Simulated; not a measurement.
# How bonds meet in B₂O₃ glass

A B₂O₃ glass at 2.01 g/cm³. 150 atoms were held at 3000 K as a melt, then quenched to 300 K at 100 K/ps, with Guillot and Sator's pair potential (2007) with the boron terms of Wang and co-workers (2018). After that cell and atoms were relaxed with PBE.

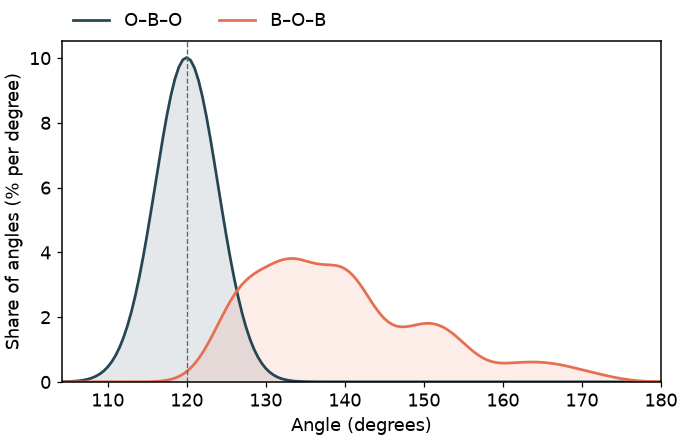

The O–B–O angles average 120.0° with a standard deviation of 2.6°; every B atom has three neighbours, and a flat triangle has 120.0° (dashed). The B–O–B angles average 139.6° with a standard deviation of 11.1°. So the units are much alike, while the way they join varies: that is where the disorder of the network sits. Real B₂O₃ glass holds many flat rings of three boron atoms (boroxol rings); in this cell there are none. The curves are smoothed by 3°.

Unless a measurement is named, the values are calculated.

Cost of the run (cell relaxation, PBE, B2O3, 150 atoms, k-mesh 1×1×1, cutoff 420 eV): 3 min of wall time on 4 threads of AMD EPYC 9R45 (Zen 5), shared host.
